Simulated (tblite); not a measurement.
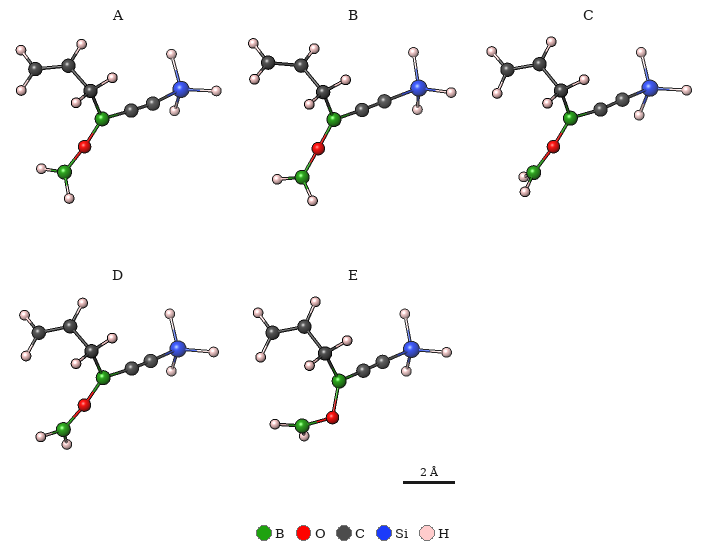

5 geometries from one relaxation of C5H10B2OSi, in shuffled order. Style: ball-and-stick. Shown from a free direction.

These are results of GFN2-xTB geometry optimisation, gas phase (tblite), not measurements. 

> Put them in the order of the run, from the start to the converged end.

E, D, C, A, B. They are steps 0, 26, 36, 59, 147, at +38.2 kcal/mol, +15.9 kcal/mol, +11.0 kcal/mol, +1.28 kcal/mol relative to the last. The atom that moves furthest after the best rigid fit is an H atom (2.07 Å). By element the largest moves are H 2.07 Å, O 0.94 Å, C 0.61 Å, B 0.45 Å, Si 0.31 Å. Among the contacts that change: B–O 1.482 → 1.304 Å, B–O 1.451 → 1.295 Å, C–Si 1.808 → 1.848 Å, C–H 1.117 → 1.092 Å. Bond angles that change, for instance: B–O–B 106.1° → 178.6°, C–C–H 119.3° → 115.1°, C–C–C 121.3° → 124.7°. Among other motions, groups turn about C–C by about 35°. The energy falls by 38.2 kcal/mol in 147 geometry steps. Cost: 1.3 s on 1 thread of Arm Neoverse V1 (shared host).
